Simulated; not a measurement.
# TlMo3: one candidate structure, part 2 of 3

Where does TlMo3 go from the start given, A15 type (Pm-3n, No. 223)?

DFT PBE, scalar-relativistic, plane waves, PAW.

## Step 3: Coarse relaxation (candidate A)

input.yaml

```yaml
crystal:
  lattice:
    - [5.3352664732, 0.0, 0.0]
    - [0.0, 5.3352664732, 0.0]
    - [0.0, 0.0, 5.3352664732]
  atoms:
    - { symbol: Tl, position: [0.0, 0.0, 0.0] }
    - { symbol: Tl, position: [0.5, 0.5, 0.5] }
    - { symbol: Mo, position: [0.0, 0.5, 0.25] }
    - { symbol: Mo, position: [0.0, 0.5, 0.75] }
    - { symbol: Mo, position: [0.25, 0.0, 0.5] }
    - { symbol: Mo, position: [0.75, 0.0, 0.5] }
    - { symbol: Mo, position: [0.5, 0.75, 0.0] }
    - { symbol: Mo, position: [0.5, 0.25, 0.0] }
basis:
  ecutwfc: 420
kpoints:
  mp_grid: { grid: [4, 4, 4] }
hamiltonian:
  xc: pbe
scf:
  occupations: { method: gaussian, width: 0.1 }
  lower_state_search: "off"
output:
  forces: true
  stress: true
  eigenvalues: true
relax:
  adjacent_minimum: "off"
  f_tol: 0.04
  max_steps: 70
  cell: { stress_tol: 0.4 }
```

Run with:

```sh
$ dft run input.yaml --threads 1 --pin off --max-ram 2560MiB --backend cpu --events-out ev --progress --plain --runs-dir out
```

What it wrote:

```text
Warning: RAYON_NUM_THREADS=1 ignored (pool sized by the plan → 1); use --threads N
Engine: dft, x86_64-unknown-linux-gnu
Pseudopotentials: kind: paw
Pseudopotential: Tl, paw, valence charge 13, recommended cutoff 420 eV (normal), Tl.paw
Pseudopotential: Mo, paw, valence charge 14, recommended cutoff 420 eV (normal), Mo.paw
Functional definition: PBE
  parameter kappa = 0.804
  parameter beta = 0.06672455060314922
  exchange = pbe_x(kappa = kappa, mu = beta*pi^2/3)
  correlation = pbe_c(beta = beta)
Crystal: 8 atoms, lattice volume = 151.869 Å³
Basis set: ecut = 420 eV, 2945 PW (Γ), exchange–correlation on 72×72×72 points (8 copies of the dense FFT grid, shifted against one another)
Bands: 66, of which v1, the nominal top of the filled ones, is band 55 counted from 1 (54 counted from 0)
Symmetry: 48 space group operations
Space group: Pm-3n (ITA 223), of the structure as read, at distance tolerance 5.3e-5 Å
k-points: 10 of 64
Non-local potential: Tl, projectors of the file, l = 0: 2, l = 1: 2, l = 2: 2, l = 3: 1
Non-local potential: Mo, projectors of the file, l = 0: 3, l = 1: 2, l = 2: 2, l = 3: 1
PAW form: soft (Blöchl's): semilocal exchange-correlation on the pseudo side does not see the compensation charge
PAW one-centre angular grid: Tl, 590 points (default); XC on 64 Gauss nodes
PAW one-centre angular grid: Mo, 590 points (default); XC on 64 Gauss nodes
Initial density: superposition of atomic densities (neutral atoms: chi_scale 0, normalization atom), corrected by the library's trained network
Initial wavefunctions: pseudopotential atomic-orbital guess
Functional: x = pbe(κ = 0.804, μ = 0.2195149727645171), c = pbe(β = 0.06672455060314922)
SCF iter   1: F=—  HF=-52619.867962 eV  |F-HF|=—  |Δ(HF+E_count)|=         —  Δρ=7.78e-3  dr2=6.25e-2  ethr=1.77e-3  ⟨swp⟩=5.0  Hψ=2122  notcnv=0
preconditioner: auto → Resta (q_TF=auto, 2.586 Å⁻¹)  ε∞=13.1  [insulator: Δε(μ)=0.164 eV  Ē_g=6.808 eV  σ=0.100 eV  W_gap=0.75  n_scr=32 (ndim 8)  ℏωp=23.7 eV  f_vac=0.000  D(μ)=1.87/eV (n_scr^D=6)  ε∞_Penn≈13.1]
SCF iter   2: F=—  HF=-52619.854696 eV  |F-HF|=—  |Δ(HF+E_count)|=   1.33e-2  Δρ=3.64e-3  dr2=1.29e-2  ethr=5.68e-5  ⟨swp⟩=3.0  Hψ=1173  notcnv=0
SCF iter   3: F=—  HF=-52619.851410 eV  |F-HF|=—  |Δ(HF+E_count)|=   3.29e-3  Δρ=5.61e-4  dr2=2.26e-4  ethr=1.17e-5  ⟨swp⟩=3.0  Hψ=1179  notcnv=0
SCF iter   4: F=—  HF=-52619.851467 eV  |F-HF|=—  |Δ(HF+E_count)|=   5.74e-5  Δρ=1.12e-4  dr2=1.10e-5  ethr=2.05e-7  ⟨swp⟩=2.8  Hψ=1107  notcnv=0
SCF iter   5: F=—  HF=-52619.851786 eV  |F-HF|=—  |Δ(HF+E_count)|=   3.19e-4  Δρ=1.73e-5  dr2=2.96e-7  ethr=1.00e-8  ⟨swp⟩=2.2  Hψ=831  notcnv=0
SCF iter   6: F=-52619.851786 eV  HF=-52619.851786 eV  |F-HF|=4.69e-9  |Δ(HF+E_count)|=   8.85e-8  Δρ=3.07e-6  dr2=1.21e-8  ethr=9.09e-11  ⟨swp⟩=7.8  Hψ=2396  notcnv=0
SCF 1 converged in 6 iterations: F = -52619.851786 eV  dr2 = 1.21e-8
relax step   1: F+E_penalty+E_count = -52619.85178623 eV  Δ(F+E_penalty+E_count) = +0.000e0 eV  max|allowed force component| = 1.848e-18 eV/Å  Δτ_max = 0.0000 Å  P = -16.536 GPa  Ω = 151.869 Å³  (6 SCF iters, dr2 threshold 1.00e-7 eV, accepted)
Crystal: 8 atoms, lattice volume = 130.723 Å³
Basis set: ecut = 420 eV, 2517 PW (Γ), exchange–correlation on 72×72×72 points (8 copies of the dense FFT grid, shifted against one another)
Initial density: handed on by an earlier stage of this run
Initial wavefunctions: those handed on with the density
iter 1 solved again at ethr=5.85e-5 eV; its pass at ethr=3.10e-3 eV (dr2=6.44e-2 eV) is discarded
SCF iter   1: F=—  HF=-52620.489384 eV  |F-HF|=—  |Δ(HF+E_count)|=         —  Δρ=8.34e-3  dr2=6.43e-2  ethr=5.85e-5  ⟨swp⟩=1.2  Hψ=3465  notcnv=0
preconditioner: auto → Resta (q_TF=auto, 2.651 Å⁻¹)  ε∞=12.7  [insulator: Δε(μ)=0.217 eV  Ē_g=7.465 eV  σ=0.100 eV  W_gap=0.87  n_scr=32 (ndim 8)  ℏωp=25.6 eV  f_vac=0.000  D(μ)=1.95/eV (n_scr^D=6)  ε∞_Penn≈12.7]
SCF iter   2: F=—  HF=-52620.485819 eV  |F-HF|=—  |Δ(HF+E_count)|=   3.56e-3  Δρ=5.04e-3  dr2=2.19e-2  ethr=5.85e-5  ⟨swp⟩=1.0  Hψ=660  notcnv=0
SCF iter   3: F=—  HF=-52620.484307 eV  |F-HF|=—  |Δ(HF+E_count)|=   1.51e-3  Δρ=5.32e-4  dr2=3.60e-4  ethr=1.99e-5  ⟨swp⟩=2.4  Hψ=971  notcnv=0
SCF iter   4: F=—  HF=-52620.484268 eV  |F-HF|=—  |Δ(HF+E_count)|=   3.85e-5  Δρ=1.27e-4  dr2=1.33e-5  ethr=3.27e-7  ⟨swp⟩=2.0  Hψ=942  notcnv=0
iter 5 did not close the SCF: its close was put off for the readings that it lacked (scf_convergence_deferred on its scf_iter line)
SCF iter   5: F=-52620.484268 eV  HF=-52620.484268 eV  |F-HF|=3.98e-7  |Δ(HF+E_count)|=   1.78e-7  Δρ=1.88e-5  dr2=6.16e-7  ethr=1.21e-8  ⟨swp⟩=2.7  Hψ=1166  notcnv=0
SCF iter   6: F=-52620.484268 eV  HF=-52620.484268 eV  |F-HF|=1.45e-8  |Δ(HF+E_count)|=   1.07e-7  Δρ=5.35e-6  dr2=3.71e-8  ethr=5.60e-10  ⟨swp⟩=2.1  Hψ=2142  notcnv=0
SCF 2 converged in 6 iterations: F = -52620.484268 eV  dr2 = 3.71e-8
relax step   2: F+E_penalty+E_count = -52620.48426812 eV  Δ(F+E_penalty+E_count) = -6.325e-1 eV  max|allowed force component| = 7.445e-18 eV/Å  Δτ_max = 0.0000 Å  P = +11.066 GPa  Ω = 130.723 Å³  energy of the carried Pulay correction = +6.893e-3 eV  (6 SCF iters, dr2 threshold 8.00e-7 eV, accepted)
Crystal: 8 atoms, lattice volume = 138.451 Å³
Basis set: ecut = 420 eV, 2721 PW (Γ), exchange–correlation on 72×72×72 points (8 copies of the dense FFT grid, shifted against one another)
iter 1 solved again at ethr=9.59e-6 eV; its pass at ethr=3.10e-3 eV (dr2=1.06e-2 eV) is discarded
SCF iter   1: F=—  HF=-52620.686256 eV  |F-HF|=—  |Δ(HF+E_count)|=         —  Δρ=3.18e-3  dr2=1.06e-2  ethr=9.59e-6  ⟨swp⟩=1.6  Hψ=3222  notcnv=0
preconditioner: auto → Resta (q_TF=auto, 2.626 Å⁻¹)  ε∞=12.8  [insulator: Δε(μ)=0.230 eV  Ē_g=7.220 eV  σ=0.100 eV  W_gap=0.89  n_scr=32 (ndim 8)  ℏωp=24.8 eV  f_vac=0.000  D(μ)=1.70/eV (n_scr^D=6)  ε∞_Penn≈12.8]
SCF iter   2: F=—  HF=-52620.685965 eV  |F-HF|=—  |Δ(HF+E_count)|=   2.91e-4  Δρ=1.93e-3  dr2=3.73e-3  ethr=9.59e-6  ⟨swp⟩=1.4  Hψ=666  notcnv=0
SCF iter   3: F=—  HF=-52620.685741 eV  |F-HF|=—  |Δ(HF+E_count)|=   2.24e-4  Δρ=2.02e-4  dr2=5.48e-5  ethr=3.39e-6  ⟨swp⟩=2.1  Hψ=932  notcnv=0
SCF iter   4: F=—  HF=-52620.685867 eV  |F-HF|=—  |Δ(HF+E_count)|=   1.26e-4  Δρ=4.93e-5  dr2=2.16e-6  ethr=4.98e-8  ⟨swp⟩=2.0  Hψ=946  notcnv=0
iter 5 did not close the SCF: its close was put off for the readings that it lacked (scf_convergence_deferred on its scf_iter line)
SCF iter   5: F=-52620.685866 eV  HF=-52620.685867 eV  |F-HF|=8.70e-8  |Δ(HF+E_count)|=   2.55e-7  Δρ=8.48e-6  dr2=1.38e-7  ethr=1.97e-9  ⟨swp⟩=2.0  Hψ=993  notcnv=0
SCF iter   6: F=-52620.685866 eV  HF=-52620.685867 eV  |F-HF|=4.37e-9  |Δ(HF+E_count)|=   1.69e-8  Δρ=2.45e-6  dr2=8.36e-9  ethr=1.26e-10  ⟨swp⟩=1.9  Hψ=1951  notcnv=0
SCF 3 converged in 6 iterations: F = -52620.685866 eV  dr2 = 8.36e-9
relax step   3: F+E_penalty+E_count = -52620.68586650 eV  Δ(F+E_penalty+E_count) = -2.016e-1 eV  max|allowed force component| = 3.108e-18 eV/Å  Δτ_max = 0.0000 Å  P = -1.909 GPa  Ω = 138.451 Å³  energy of the carried Pulay correction = +4.257e-3 eV  (6 SCF iters, dr2 threshold 8.00e-7 eV, accepted)
Crystal: 8 atoms, lattice volume = 137.257 Å³
iter 1 solved again at ethr=2.00e-7 eV; its pass at ethr=3.10e-3 eV (dr2=2.20e-4 eV) is discarded
SCF iter   1: F=—  HF=-52620.693951 eV  |F-HF|=—  |Δ(HF+E_count)|=         —  Δρ=4.80e-4  dr2=2.30e-4  ethr=2.00e-7  ⟨swp⟩=3.1  Hψ=3108  notcnv=0
preconditioner: auto → Resta (q_TF=auto, 2.629 Å⁻¹)  ε∞=12.9  [insulator: Δε(μ)=0.231 eV  Ē_g=7.239 eV  σ=0.100 eV  W_gap=0.90  n_scr=32 (ndim 8)  ℏωp=25.0 eV  f_vac=0.000  D(μ)=1.72/eV (n_scr^D=6)  ε∞_Penn≈12.9]
SCF iter   2: F=—  HF=-52620.694052 eV  |F-HF|=—  |Δ(HF+E_count)|=   1.01e-4  Δρ=2.93e-4  dr2=8.18e-5  ethr=2.00e-7  ⟨swp⟩=1.0  Hψ=660  notcnv=0
SCF iter   3: F=—  HF=-52620.694048 eV  |F-HF|=—  |Δ(HF+E_count)|=   4.37e-6  Δρ=2.87e-5  dr2=9.71e-7  ethr=7.44e-8  ⟨swp⟩=2.1  Hψ=940  notcnv=0
iter 4 did not close the SCF: its close was put off for the readings that it lacked (scf_convergence_deferred on its scf_iter line)
SCF iter   4: F=-52620.694048 eV  HF=-52620.694048 eV  |F-HF|=1.09e-8  |Δ(HF+E_count)|=   1.52e-8  Δρ=6.67e-6  dr2=3.85e-8  ethr=8.83e-10  ⟨swp⟩=2.2  Hψ=1017  notcnv=0
iter 5 did not close the SCF: its close was put off for the readings that it lacked (scf_convergence_deferred on its scf_iter line)
SCF iter   5: F=-52620.694048 eV  HF=-52620.694048 eV  |F-HF|=1.09e-9  |Δ(HF+E_count)|=   2.81e-9  Δρ=9.79e-7  dr2=1.90e-9  ethr=3.50e-11  ⟨swp⟩=2.0  Hψ=964  notcnv=0
SCF iter   6: F=-52620.694048 eV  HF=-52620.694048 eV  |F-HF|=1.24e-10  |Δ(HF+E_count)|=  1.46e-10  Δρ=3.80e-7  dr2=1.59e-10  ethr=1.73e-12  ⟨swp⟩=1.1  Hψ=1916  notcnv=0
SCF 4 converged in 6 iterations: F = -52620.694048 eV  dr2 = 1.59e-10
relax step   4: F+E_penalty+E_count = -52620.69404770 eV  Δ(F+E_penalty+E_count) = -8.181e-3 eV  max|allowed force component| = 4.581e-18 eV/Å  Δτ_max = 0.0000 Å  P = -0.165 GPa  Ω = 137.257 Å³  energy of the carried Pulay correction = +4.655e-3 eV  (6 SCF iters, dr2 threshold 8.00e-7 eV, accepted)
Initial wavefunctions: pseudopotential atomic-orbital guess (no wavefunctions were taken with the density)
iter 1 solved again at ethr=3.25e-8 eV; its pass at ethr=3.10e-3 eV (dr2=3.58e-5 eV) is discarded
SCF iter   1: F=—  HF=-52620.689106 eV  |F-HF|=—  |Δ(HF+E_count)|=         —  Δρ=2.12e-4  dr2=8.97e-6  ethr=3.25e-8  ⟨swp⟩=3.3  Hψ=3911  notcnv=0
preconditioner: auto → Resta (q_TF=auto, 2.629 Å⁻¹)  ε∞=12.9  [insulator: Δε(μ)=0.231 eV  Ē_g=7.241 eV  σ=0.100 eV  W_gap=0.90  n_scr=32 (ndim 8)  ℏωp=25.0 eV  f_vac=0.000  D(μ)=1.72/eV (n_scr^D=6)  ε∞_Penn≈12.9]
SCF iter   2: F=—  HF=-52620.689218 eV  |F-HF|=—  |Δ(HF+E_count)|=   1.12e-4  Δρ=1.12e-4  dr2=2.29e-6  ethr=8.15e-9  ⟨swp⟩=2.2  Hψ=995  notcnv=0
SCF iter   3: F=—  HF=-52620.689220 eV  |F-HF|=—  |Δ(HF+E_count)|=   2.25e-6  Δρ=8.32e-6  dr2=2.36e-8  ethr=2.08e-9  ⟨swp⟩=2.0  Hψ=1075  notcnv=0
iter 4 did not close the SCF: its close was put off for the readings that it lacked (scf_convergence_deferred on its scf_iter line)
SCF iter   4: F=-52620.689220 eV  HF=-52620.689220 eV  |F-HF|=8.73e-11  |Δ(HF+E_count)|=   2.14e-8  Δρ=1.04e-6  dr2=7.29e-10  ethr=2.15e-11  ⟨swp⟩=2.0  Hψ=974  notcnv=0
iter 5 did not close the SCF: its close was put off for the readings that it lacked (scf_convergence_deferred on its scf_iter line)
SCF iter   5: F=-52620.689220 eV  HF=-52620.689220 eV  |F-HF|=2.18e-11  |Δ(HF+E_count)|=  2.91e-11  Δρ=1.26e-7  dr2=1.39e-11  ethr=1.00e-12  ⟨swp⟩=2.0  Hψ=923  notcnv=0
SCF iter   6: F=-52620.689220 eV  HF=-52620.689220 eV  |F-HF|=1.46e-11  |Δ(HF+E_count)|=    0.00e0  Δρ=2.26e-8  dr2=5.42e-13  ethr=1.00e-12  ⟨swp⟩=1.0  Hψ=1360  notcnv=0
SCF 5 converged in 6 iterations: F = -52620.689220 eV  dr2 = 5.42e-13
relax step   5: F+E_penalty+E_count = -52620.68922047 eV  Δ(F+E_penalty+E_count) = +4.827e-3 eV  max|allowed force component| = 5.638e-18 eV/Å  Δτ_max = 0.0000 Å  P = -0.165 GPa  Ω = 137.257 Å³  stress off target by 1.65e-1 GPa  SCF on the basis re-selected at this cell (its energy is not comparable with the rows above)  (6 SCF iters)
basis re-selected at this cell: Δ(F+E_penalty+E_count) = +4.827e-3 eV, ΔP = +0.000 GPa vs the last step (what re-selecting the basis moved, of the pressure what is left beyond the Pulay correction that the steps carried, after the strain that the cell walked since its last selection, with what the two solves' SCF thresholds leave and, on support functions, any second-order correction that the steps lacked; it is no measure of the basis error at this ecutwfc). This SCF's stress stands 1.65e-1 GPa from its target on what of the cell is left free (relax.cell.stress_tol is 4.00e-1 GPa) and its largest allowed force component is 5.64e-18 eV/Å (relax.f_tol is 4.00e-2 eV/Å): within both
SCF converged after 6 iterations
Free energy (F): -52620.689220 eV
Harris-Foulkes:  -52620.689220 eV  (|F-HF|=1.46e-11)
Internal energy: -52620.680604 eV  (E = F + TS)
E sigma→0 (E₀):  -52620.684912 eV
Entropy (-TS):   -0.008617 eV (-1.077 meV/atom)
Fermi energy:    18.938411 eV
--- Per-component energies (eV) ---
  E_band       = -266.101117
  E_kinetic    = 3320.926736
  E_local      = -6312.047422  (includes V_loc(G=0)·N_el)
  E_nonlocal   = 1493.110471
  E_hartree    = 2155.758880
  E_xc         = -1559.130657
  E_vxc        = -1655.475540  (∫ρ·V_xc dr)
  E_paw        = -39545.963807  (= ΣΔE_a)
  E_vpaw       = -1424.133427  (= ΣTr[D̂ρ^β])
  E_aug_tail   = 0.000348  (compensation charges beyond the density's cutoff)
  E_ewald      = -12173.335153
  E_smearing   = -0.008617  (= −TS)
  E_closure    = 0.000000  (closes the sum)
  Σ components = -52620.689220   (vs F -52620.689220, Δ=0.00e0)
--- Forces (eV/Å), atoms counted from 1 ---
  atom   1  Tl    -0.00000000    -0.00000000     0.00000000
  atom   2  Tl    -0.00000000    -0.00000000     0.00000000
  atom   3  Mo     0.00000000    -0.00000000     0.00000000
  atom   4  Mo    -0.00000000     0.00000000    -0.00000000
  atom   5  Mo    -0.00000000    -0.00000000    -0.00000000
  atom   6  Mo     0.00000000    -0.00000000     0.00000000
  atom   7  Mo    -0.00000000    -0.00000000     0.00000000
  atom   8  Mo     0.00000000    -0.00000000    -0.00000000
  max |Σ_I F_I| component: 5.28e-18 eV/Å
--- Stress (GPa, compression-positive) ---
       -0.164730       0.000000       0.000000
        0.000000      -0.164730       0.000000
        0.000000      -0.000000      -0.164730
  P = ⅓ Tr σ = -0.1647 GPa (-1.647 kbar)
--- Band table (eV; the first three rows and the last of 10) ---
  k-point 0: bands = ["-42.1531", "-42.0959", "-42.0959", "-41.9068", "-41.9068", "-41.9068", "-16.9342", "-16.9342", "-16.8130", "-16.3312", "-16.3312", "-16.3312", "-16.0392", "-16.0392", "-16.0392", "-16.0283", "-16.0283", "-16.0283", "-15.9490", "-15.9490", "-15.9490", "-15.3884", "-15.3884", "-15.3884", "7.1267", "7.1267", "7.2213", "7.2213", "7.2397", "7.2397", "7.2397", "7.3434", "7.3434", "7.3434", "9.3400", "11.1837", "14.8196", "14.8196", "14.8196", "15.3542", "15.3542", "15.4156", "15.4156", "15.4156", "15.5043", "16.4819", "16.6356", "16.6356", "16.6356", "17.7070", "17.7070", "17.7070", "17.8642", "17.8642", "19.8878", "19.8878", "19.8878", "20.8563", "20.8563", "21.3723", "21.3723", "21.3723", "21.3908", "21.3908", "21.3908", "21.9552"]
  k-point 1: bands = ["-42.1398", "-42.1021", "-42.0736", "-41.9372", "-41.9068", "-41.9068", "-16.9263", "-16.8857", "-16.6724", "-16.3258", "-16.3258", "-16.2824", "-16.0790", "-16.0790", "-16.0711", "-16.0261", "-15.9807", "-15.9807", "-15.9623", "-15.9614", "-15.9614", "-15.6233", "-15.3889", "-15.3889", "7.1227", "7.1593", "7.1953", "7.2207", "7.2247", "7.2247", "7.2514", "7.3168", "7.3168", "7.3244", "9.7182", "11.0395", "14.5176", "14.8901", "15.0221", "15.0221", "15.5579", "15.5579", "15.6287", "15.8265", "16.0806", "16.1972", "16.5409", "16.5409", "16.7203", "17.6255", "17.8573", "17.8573", "17.9295", "17.9914", "19.7664", "19.8670", "19.8670", "20.4289", "20.5223", "21.0914", "21.0914", "21.2400", "21.2669", "21.2669", "21.5917", "21.6557"]
  k-point 2: bands = ["-42.1183", "-42.1183", "-42.0085", "-42.0085", "-41.9068", "-41.9068", "-16.9052", "-16.9052", "-16.3210", "-16.3210", "-16.1847", "-16.1847", "-16.1565", "-16.1565", "-16.0900", "-16.0900", "-15.9943", "-15.9943", "-15.9852", "-15.9852", "-15.9500", "-15.9500", "-15.3894", "-15.3894", "7.1432", "7.1432", "7.1980", "7.1980", "7.2060", "7.2060", "7.2842", "7.2842", "7.3028", "7.3028", "10.5313", "10.5313", "14.1569", "14.1569", "15.3633", "15.3633", "15.4252", "15.4252", "15.8786", "15.8786", "17.1938", "17.1938", "17.2444", "17.2444", "17.2508", "17.2508", "17.2512", "17.2512", "17.7430", "17.7430", "19.3427", "19.3427", "19.8957", "19.8957", "20.2113", "20.2113", "20.9435", "20.9435", "21.5965", "21.5965", "21.7142", "21.7142"]
  k-point 9: bands = ["-42.0119", "-42.0119", "-42.0119", "-42.0119", "-42.0119", "-42.0119", "-16.2753", "-16.2753", "-16.2249", "-16.2249", "-16.2249", "-16.2249", "-16.2249", "-16.2249", "-16.0288", "-16.0288", "-16.0288", "-16.0288", "-16.0288", "-16.0288", "-16.0010", "-16.0010", "-16.0010", "-16.0010", "7.1820", "7.1820", "7.1820", "7.1820", "7.1970", "7.1970", "7.1970", "7.1970", "7.1970", "7.1970", "11.3376", "11.3376", "15.3474", "15.3474", "15.3474", "15.3474", "15.3474", "15.3474", "16.7666", "16.7666", "16.7666", "16.7666", "16.7666", "16.7666", "18.1509", "18.1509", "18.1509", "18.1509", "18.1509", "18.1509", "18.4012", "18.4012", "18.4012", "18.4012", "20.1235", "20.1235", "20.1235", "20.1235", "20.1235", "20.1235", "21.2278", "21.2278"]
--- Relaxed structure (4 steps of the walk, 4 accepted, 1 SCFs on fresh bases) ---
  F+E_penalty+E_count = -52620.68922047 eV   max|allowed force component| = 5.638e-18 eV/Å   (the final SCF, on the basis selected at the relaxed cell)
  cell:  # Å, volume = 137.2571 Å³
    - [5.158359028725245, 2.33318388054412e-33, -8.987673073807101e-34]
    - [1.3060212435375941e-33, 5.158359028725245, 0.0]
    - [-7.703719777548943e-34, 0.0, 5.158359028725245]
  atoms:
    - { symbol: Tl, position: [-7.811120512459933e-35, -4.1597422462412864e-36, 1.3395780115014306e-36] }
    - { symbol: Tl, position: [0.5, 0.5, 0.5] }
    - { symbol: Mo, position: [6.50591325256939e-35, 0.5, 0.25] }
    - { symbol: Mo, position: [7.78438770565146e-35, 0.5, 0.75] }
    - { symbol: Mo, position: [0.25, -3.329556399639742e-35, 0.5] }
    - { symbol: Mo, position: [0.75, -4.9464505608906e-35, 0.5] }
    - { symbol: Mo, position: [0.5, 0.75, 2.702657391625696e-36] }
    - { symbol: Mo, position: [0.5, 0.25, 1.1985697997644454e-36] }
```

Run time: 17 s. Hardware: 1 thread of Intel Xeon 6975P-C (Granite Rapids), shared host; peak memory 0.47 GiB.

The steps of the relaxation:

```csv
step,E - E(step 1) (eV/cell),largest force component (eV/Å),pressure (GPa),volume (Å³)
1,0.0000,0.0000,-16.54,151.87
2,-0.6325,0.0000,11.07,130.72
3,-0.8341,0.0000,-1.91,138.45
4,-0.8423,0.0000,-0.17,137.26
5,-0.8374,0.0000,-0.16,137.26
```

Step 1 is the start. Step 5 repeats the geometry before it on a plane-wave basis chosen anew for that cell, so its energy need not be comparable with the rows above.

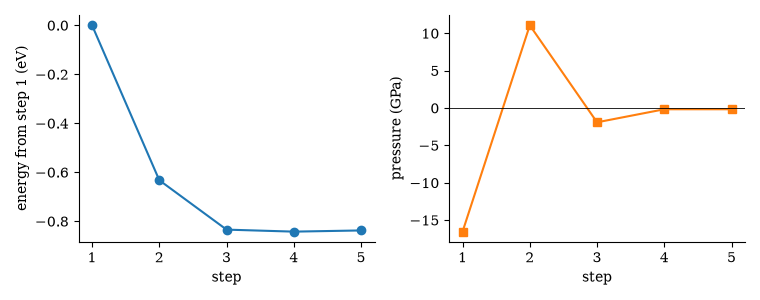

Energy and pressure along the relaxation.

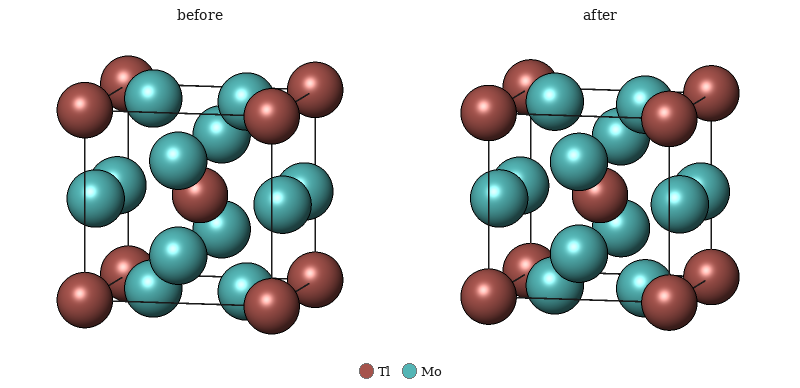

The structure before (left) and after (right) the relaxation, drawn at the same scale.

|  | before | after | change |
| --- | --- | --- | --- |
| a (Å) | 5.335 | 5.158 | -3.3 % |
| b (Å) | 5.335 | 5.158 | -3.3 % |
| c (Å) | 5.335 | 5.158 | -3.3 % |
| volume (Å³/atom) | 18.98 | 17.16 | -9.6 % |
| shortest distance (Å) | 2.668 | 2.579 | -3.3 % |
| space group (0.01 Å) | Pm-3n | Pm-3n | same |

The run keeps the 48 symmetry operations of the start, so it could not have lowered the symmetry.

(Continued in part 3 of 3.)
